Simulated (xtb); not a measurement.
# CH5Se2Si− (SMILES [SiH3][Se]C[Se-]) at GFN-FF

What is the energy change on altering one bond length of CH5Se2Si− at GFN-FF? 

The results are computed with xtb 6.7.1.

4 further runs of the same task are left out: 4 set aside as unsound or not needed.

## 1. The system as given

The species is CH5Se2Si− (9 atoms), meant as a singlet with charge -1. As SMILES, `[SiH3][Se]C[Se-]`. Geometry: a GFN2-xTB relaxation, a rough one for these elements and not checked as a minimum. This is one conformer, not always the lowest.

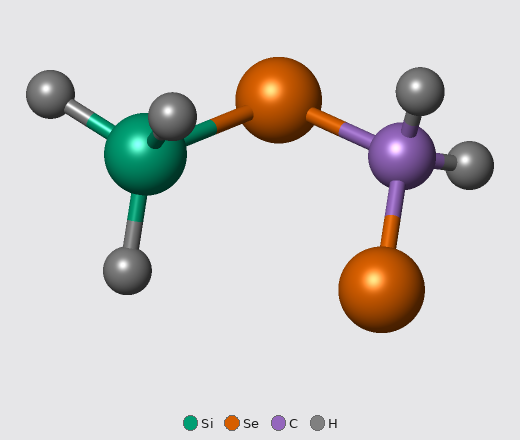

The structure, seen from a chosen angle (silicon teal, selenium orange, carbon purple, hydrogen grey).

## 2. Energy and forces at GFN-FF

coord reads:

```
$coord
     -0.774277485043      2.453450324863     -1.438478423326  si
      2.792013657351      0.487662723721     -0.104690827304  se
      1.052142814408     -2.408493740358      1.545304641151  c
     -1.956055511600     -3.704675786500     -0.009335247056  se
     -1.825834484352      1.177885190740     -3.627650549660  h
     -2.505776841254      2.677552945982      0.688578405291  h
      0.167278556552      4.965312084238     -2.147182411845  h
      2.465922517285     -3.902454522703      1.653037927516  h
      0.584586776653     -1.746239219983      3.440416485232  h
$end
```

Started as:

```console
$ xtb --grad --gfnff --chrg -1 -- coord > run.log
```

What it wrote, shortened:

```text
* xtb version 6.7.1
[...]
         ::                     SUMMARY                     ::
         :::::::::::::::::::::::::::::::::::::::::::::::::::::
         :: total energy              -1.991205023877 Eh    ::
         :: gradient norm              0.030617085928 Eh/a0 ::
         ::.................................................::
         :: bond energy               -0.914184789836 Eh    ::
         :: angle energy               0.018312520971 Eh    ::
         :: torsion energy             0.000216579501 Eh    ::
         :: repulsion energy           0.046592620824 Eh    ::
         :: electrostat energy        -1.130881180397 Eh    ::
         :: dispersion energy         -0.006280492009 Eh    ::
         :: HB energy                  0.000000000000 Eh    ::
         :: XB energy                  0.000000000000 Eh    ::
         :: bonded atm energy         -0.004980282931 Eh    ::
         :: external energy            0.000000000000 Eh    ::
         :: add. restraining           0.000000000000 Eh    ::
         :: total charge              -1.000000000000 e     ::
[...]
molecular dipole:
                 x           y           z       tot (Debye)
 q only:       -0.173       0.797       0.242       2.161
           -------------------------------------------------
          | TOTAL ENERGY               -1.991205023877 Eh   |
          | GRADIENT NORM               0.030617085928 Eh/α |
           -------------------------------------------------
########################################################################
[WARNING] Runtime exception occurred
-1- gfnff_setup: Could not read topology file.
########################################################################
[...]
```

Standard error:

```text
normal termination of xtb
```

Wall time 0.018 s (1 thread of Arm Neoverse N1, shared host).

## 3. The distorted shape, same level

xtb.inp reads:

```
$chrg -1
$spin 0
$end
```

mol.coord reads:

```
$coord
     -0.513334653124      2.887811433513     -1.685941838798  si
      3.052956489270      0.922023832371     -0.352154242776  se
      1.052142814408     -2.408493740358      1.545304641151  c
     -1.956055511600     -3.704675786500     -0.009335247056  se
     -1.564891652433      1.612246299390     -3.875113965132  h
     -2.244834009335      3.111914054632      0.441114989819  h
      0.428221388471      5.399673192888     -2.394645827317  h
      2.465922517285     -3.902454522703      1.653037927516  h
      0.584586776653     -1.746239219983      3.440416485232  h
$end
```

Started as:

```console
$ xtb mol.coord --input xtb.inp --grad --gff | tee xtb.out
```

What it wrote, shortened:

```text
* xtb version 6.7.1
[...]
         ::                     SUMMARY                     ::
         :::::::::::::::::::::::::::::::::::::::::::::::::::::
         :: total energy              -1.973366599275 Eh    ::
         :: gradient norm              0.077249481134 Eh/a0 ::
         ::.................................................::
         :: bond energy               -0.887566435632 Eh    ::
         :: angle energy               0.017891765580 Eh    ::
         :: torsion energy             0.000095227995 Eh    ::
         :: repulsion energy           0.038349378086 Eh    ::
         :: electrostat energy        -1.132908407446 Eh    ::
         :: dispersion energy         -0.006146070834 Eh    ::
         :: HB energy                  0.000000000000 Eh    ::
         :: XB energy                  0.000000000000 Eh    ::
         :: bonded atm energy         -0.003082057023 Eh    ::
         :: external energy            0.000000000000 Eh    ::
         :: add. restraining           0.000000000000 Eh    ::
         :: total charge              -1.000000000000 e     ::
[...]
molecular dipole:
                 x           y           z       tot (Debye)
 q only:       -0.322       0.583       0.359       1.923
           -------------------------------------------------
          | TOTAL ENERGY               -1.973366599275 Eh   |
          | GRADIENT NORM               0.077249481134 Eh/α |
           -------------------------------------------------
########################################################################
[WARNING] Runtime exception occurred
-1- gfnff_setup: Could not read topology file.
########################################################################
[...]
```

Standard error:

```text
normal termination of xtb
```

Wall time 0.018 s (1 thread of Arm Neoverse N1, shared host).

## 4. What came out

At GFN-FF:

```
                                                          quantity          value
                       first shape: steric energy (arbitrary zero)    -1.99121 Eh
                                    first shape: dispersion energy  -16.49 kJ/mol
                             first shape: largest force on an atom     0.952 eV/Å
                   distorted shape: steric energy (arbitrary zero)    -1.97337 Eh
                                distorted shape: dispersion energy  -16.14 kJ/mol
                         distorted shape: largest force on an atom     2.722 eV/Å
energy change with the Se2–C3 bond stretched from 1.990 to 2.288 Å       0.485 eV
```

**Reading.** With the Se2–C3 bond stretched from 1.990 to 2.288 Å the energy rises by 0.49 eV (46.8 kJ/mol). The first shape isn't relaxed at this level, so the change isn't measured from a minimum. The largest force (first shape) is 0.95 eV/Å: the shape isn't a stationary point for this species at this level.
